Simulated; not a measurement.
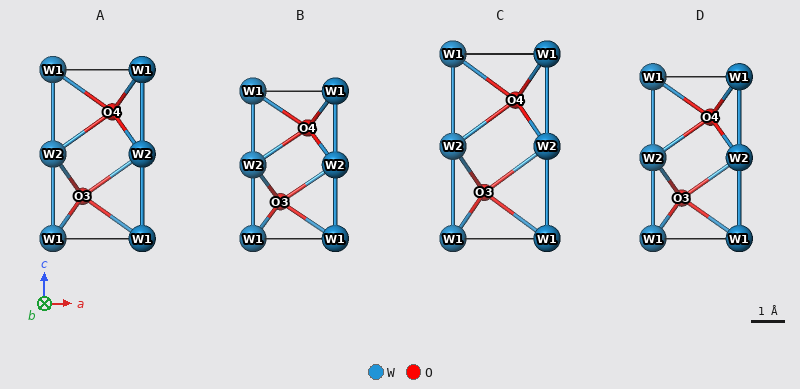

4 geometries from one relaxation of solid WO (built on the nickel arsenide type) (coarse preliminary run), in shuffled order. A ball-and-stick model of the cell of the calculation, seen along the b axis.

Level of theory: DFT PBE+U, scalar-relativistic, plane waves, PAW. (plane-wave cutoff 420 eV; k-point mesh 6 × 6 × 4; occupations gaussian; smearing width 0.1 eV; U W 6.2 eV; collinear spin; cell and atoms relaxed; force threshold 0.05 eV/Å; at most 80 steps)

### Put them in the order of the run, from the start to the converged end.

B, D, A, C. They are steps 0, 2, 3, 10, at +2115 meV per atom, +751 meV per atom, +408 meV per atom relative to the last. After 8 accepted moves (10 points after the start) the energy has fallen by 2115 meV per atom. All forces vanish by symmetry, so only the cell relaxes. Pressure: 183.93 GPa at the start and 0.06 GPa at the end. The SCF was repeated twice at an unchanged geometry on a basis and grid sized afresh for the cell, which shifted the energy by 156 meV per atom at most. The atoms keep their places relative to the cell (all moves are under 0.005 Å). The volume changes by +63.2 %, with a = b 2.920 → 3.335 Å (+14.2 %), c 4.526 → 5.664 Å (+25.1 %). Some distances before and after: W1–W2 2.263 → 2.832 Å, W1–W1 2.920 → 3.335 Å, W1–O3 2.031 → 2.390 Å. Among the angles between lasting bonds that change: W1–O3–W2 67.7° → 72.7°, W1–O3–W1 92.0° → 88.5°. The space group stays P6_3/mmc (No. 194). The run took 35 s on 1 thread of Intel(R) Xeon(R) 6975P-C (Granite Rapids) (shared host), peak memory 0.5 GiB.
